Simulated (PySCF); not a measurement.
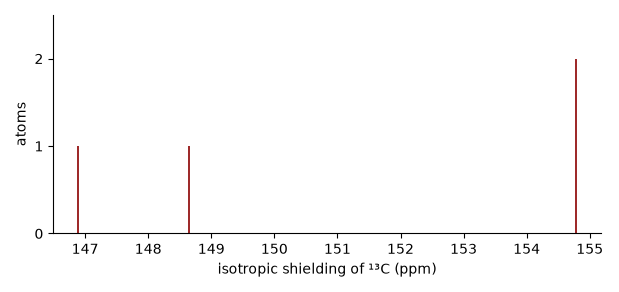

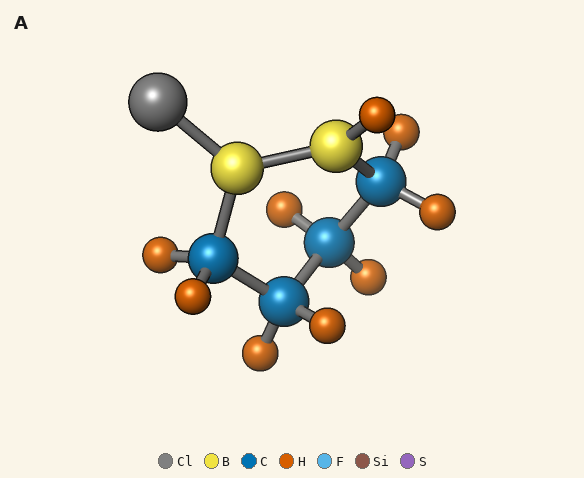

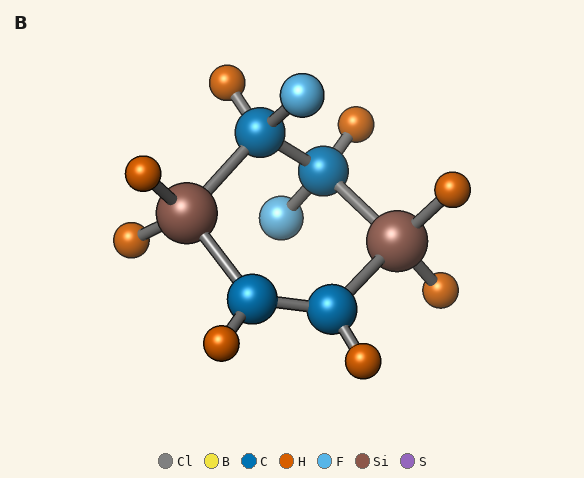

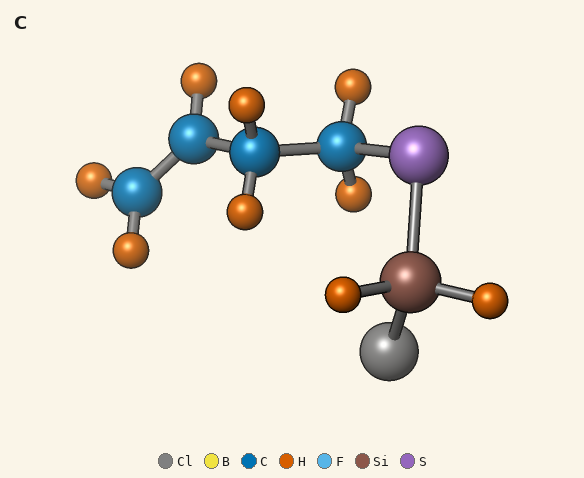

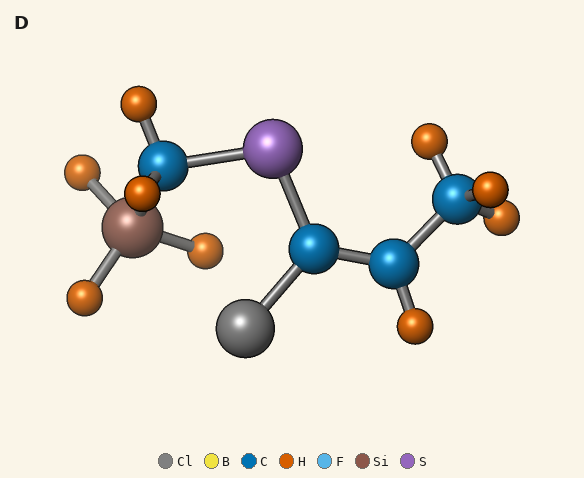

The sticks are computed shieldings of one of the molecules, for one fixed geometry (GFN2-xTB) with near-equal lines merged to their mean. Low shielding means a high chemical shift. Method: GIAO PBE0/pcSseg-1 NMR shielding, non-relativistic, gas phase (PySCF 2.14.0).

Which molecule gives this pattern?

A, `ClB1BCCCC1`. Its 4 C atoms give lines at 146.9, 148.6, 154.8 (2 atoms) ppm.

The geometry is semi-empirical. Around B, Si such bond lengths and angles can be off by a tenth of an ångström or more and by several degrees, and values that hang on the shape move with them.

Time and hardware: 4 timed runs behind this (PBE0/pcSseg-1 NMR shielding; inputs of 16 atoms) took 46 to 56 s of wall time each, on one thread of Arm Neoverse N1. The hosts were shared, so the times are rough.
